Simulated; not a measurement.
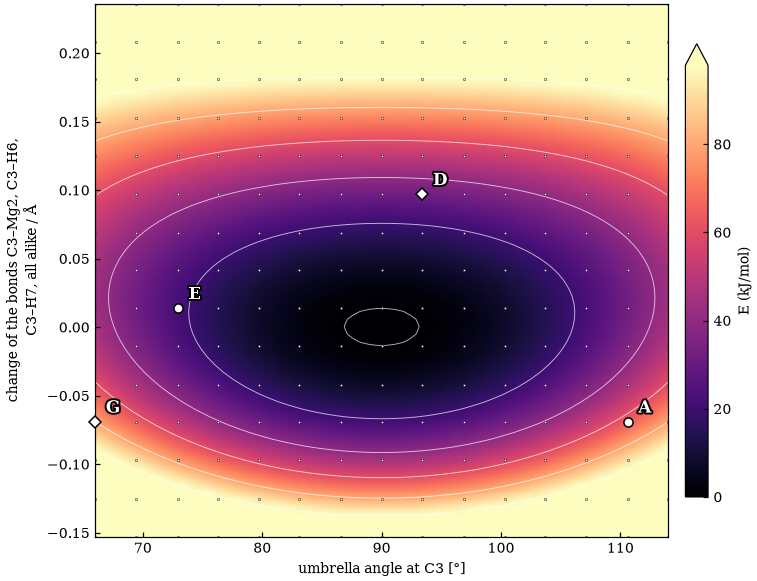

CH₄BMg, SMILES [BH2][Mg][CH2-], charge −1. The first coordinate is: umbrella angle at C3 (between each of its bonds and their common axis; 90 is planar); the second: change of the bonds C3–Mg2, C3–H6, C3–H7, all alike. Nothing is relaxed (all other coordinates rigid). The scan uses a 15 × 15 grid; 190 points were computed and 35 follow by symmetry. Points are written as (first, second). All energies are given in kJ/mol relative to the lowest grid point. Computed with RHF/def2-TZVPD.

In the figure: a smooth colour map with a few white contour lines, dots at the grid points, one colour for all values above the top of the scale, lettered points. Between grid points the surface is interpolated.

> Is G the lowest point of the computed grid?

No. G lies 80 kJ/mol above the lowest grid point, which is at (90.0°, 0.014 Å).

> Rank the lettered points by energy, lowest first.

E (22 kJ/mol), D (33 kJ/mol), A (65 kJ/mol), G (80 kJ/mol).

Run time: the run behind this (7 atoms in its input) took 9.4 min of wall time on one thread of Arm Neoverse V1. Command: `dft run input.yaml --threads 1 --pin off --max-ram 2560MiB --backend cpu --events-out ev --progress --plain --runs-dir out`. The host was shared, and the program was a development build.
